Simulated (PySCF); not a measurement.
# BHSCl (SMILES S[B]Cl): levels of theory compared

Wanted: a comparison of 6 runs (U-wB97X-V/STO-3G, UM06-2X/STO-3G, UMP2/STO-3G, NEVPT2(3,3)/STO-3G, UCCSD(T)/STO-3G, FCI/STO-3G) of BHSCl. Input form: a Python script.

Program for the calculation: PySCF 2.14.0.

13 further runs of the same task are left out: 3 that didn't finish, 10 set aside as unsound or not needed.

## 1. The structure to begin with

BHSCl: 4 atoms, total charge 0, spin state doublet. As SMILES, `S[B]Cl`. The B2–Cl3 distance was set to 4.822 Å, away from the relaxed value. At this shape a bond of the SMILES string is far longer than usual.

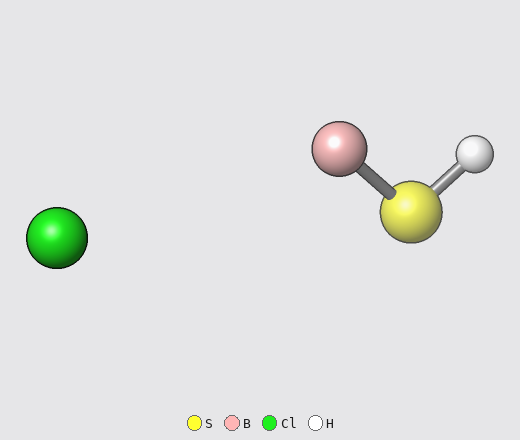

Viewed from a chosen angle; sulfur yellow, boron pink, chlorine green, hydrogen white.

## 2. The energy at U-wB97X-V/STO-3G (run 1)

mol.xyz reads:

```xyz
4

S      3.652451    -1.041636     0.678098
B      2.786451     0.223164    -0.199102
Cl    -2.014100     0.616000    -0.427300
H      4.888951    -0.615436     0.368098
```

job.py reads:

```python
from pyscf import gto, dft

mol = gto.Mole()
mol.atom = 'mol.xyz'
mol.verbose = 4
mol.basis = 'sto-3g'
mol.spin = 1
mol.max_memory = 1860
mol.build()

mf = dft.UKS(mol, xc='wb97x-v')
mf.grids.level = 5
mf.conv_tol = 1e-10
mf.nlcgrids.level = 1
mf.kernel()
if not mf.converged:
    mf = mf.newton().run(mf.mo_coeff, mf.mo_occ)

e_final = mf.e_tot
print('Final energy', e_final)
```

Started as:

```
$ OMP_NUM_THREADS=1 python job.py
```

Standard output:

```text
PySCF version 2.14.0

[... 68 lines left out ...]
WARN: HOMO 0.00645723906448067 >= LUMO 0.00647480287792931
[... 29 lines left out ...]
WARN: HOMO 0.00237175913271967 >= LUMO 0.00324531733554095
[... 8 lines left out ...]
WARN: beta  nocc = 19  HOMO -0.0274557932512025 >= LUMO -0.0265314883930604
[... 1 line left out ...]
WARN: HOMO -0.0274557932512025 >= LUMO -0.0265314883930604
[... 43 lines left out ...]
converged SCF energy = -873.790762705548  <S^2> = 0.79357708  2S+1 = 2.0431124
Final energy -873.7907627055478
```

Wall time 76 s (1 thread of Arm Neoverse V1, shared host); peak memory 0.22 GiB.

## 3. A single-point energy at UM06-2X/STO-3G (run 2)

run.py reads:

```python
from pyscf import gto, dft

mol = gto.M(
    atom='''
S        3.652451      -1.041636       0.678098
B        2.786451       0.223164      -0.199102
Cl      -2.014100       0.616000      -0.427300
H        4.888951      -0.615436       0.368098
''',
    charge=0,
    basis='sto-3g',
    verbose=3,
    spin=1,
    max_memory=1860,
)

mf = dft.UKS(mol)
mf.xc = 'm06-2x'
mf.grids.level = 5
mf.conv_tol = 1e-10
mf.kernel()
if not mf.converged:
    mf = mf.newton().run(mf.mo_coeff, mf.mo_occ)

energy = mf.e_tot
print(f'total energy: {energy:.8f} hartree')
```

Started as:

```
$ OMP_NUM_THREADS=1 python run.py
```

Standard output:

```text
WARN: HOMO -0.183470492035292 >= LUMO -0.18347049203529

WARN: HOMO 0.0476885143674184 >= LUMO 0.0477015871296007

WARN: HOMO -0.0360614974511085 >= LUMO -0.0359907542925718

WARN: HOMO 0.0102289280018191 >= LUMO 0.0014288560930712

WARN: HOMO -0.100312579278921 >= LUMO -0.11761991322487

WARN: HOMO -0.11281075392067 >= LUMO -0.113432039542896

SCF not converged.
SCF energy = -873.924374544569 after 50 cycles  <S^2> = 0.75023056  2S+1 = 2.0002305
converged SCF energy = -873.924396385329  <S^2> = 0.75017741  2S+1 = 2.0001774
total energy: -873.92439639 hartree
```

Wall time 48 s (1 thread of Arm Neoverse V1, shared host); peak memory 0.46 GiB.

Runs 3 to 5 aren't shown in full; the table further down has their settings and results.

## 4. A single-point energy at FCI/STO-3G (run 6)

calc.py reads:

```python
from pyscf import gto, mcscf

mol = gto.M(
    atom=[
    ('S', (3.652451, -1.041636, 0.678098)),
    ('B', (2.786451, 0.223164, -0.199102)),
    ('Cl', (-2.014100, 0.616000, -0.427300)),
    ('H', (4.888951, -0.615436, 0.368098)),
],
    verbose=3,
    charge=0,
    max_memory=1860,
    basis='sto-3g',
    spin=1,
)

calc0 = mol.ROHF()
calc0.conv_tol = 1e-10
calc0.kernel()
if not calc0.converged:
    calc0 = calc0.newton().run(calc0.mo_coeff, calc0.mo_occ)

cas = mcscf.CASCI(calc0, calc0.mo_coeff.shape[-1] - 11, (mol.nelec[0] - 11, mol.nelec[1] - 11))  # full CI above the frozen core
cas.fix_spin_(ss=0.75)
cas.kernel()
energy = cas.e_tot
print('E = %.10f Eh' % energy)
```

Started as:

```
$ OMP_NUM_THREADS=1 python calc.py
```

Standard output:

```text
SCF not converged.
SCF energy = -872.530697952431
converged SCF energy = -872.530695698599
CASCI E = -872.622613616160  E(CI) = -42.3934839112853  S^2 = 0.7500000
E = -872.6226136162 Eh
```

Wall time 61 s (1 thread of Arm Neoverse V1, shared host); peak memory 0.32 GiB.

## 5. Overview of the runs

```
run               level  nlc grid  integration grid  energy (Eh)  dipole moment (D) of the reference  HOMO energy (eV)  LUMO energy (eV)  wall time
  1    U-wB97X-V/STO-3G         1                 5  -873.790763                                1.70             -5.42             -1.71       76 s
  2      UM06-2X/STO-3G         –                 5  -873.924396                                2.97             -4.35             -2.62       48 s
  3         UMP2/STO-3G         –                 –  -872.589033                                1.40             -6.28              1.81        1 s
  4  NEVPT2(3,3)/STO-3G         –                 –  -872.593771                                1.38                 –                 –      1.3 s
  5     UCCSD(T)/STO-3G         –                 –  -872.621972                                1.40             -6.28              1.81      1.5 s
  6          FCI/STO-3G         –                 –  -872.622614                                1.38                 –                 –       61 s
```

## 6. Outcome

```
                                           quantity          value
                                run 6: total energy  -872.62261 Eh
        run 6: dipole moment (Hartree–Fock density)         1.38 D
run 6: correlation energy (11 core orbitals frozen)      -91.9 mEh
```

In words: Against full CI in this basis: UMP2 +33.6 mEh; UCCSD(T) +0.6 mEh. Totals of different functionals can't be ranked against each other. In runs 1, 2, 3, 4, 5, 6 the basis is minimal, so the values are rough. All runs together took 3.1 min, the longest 76 s.
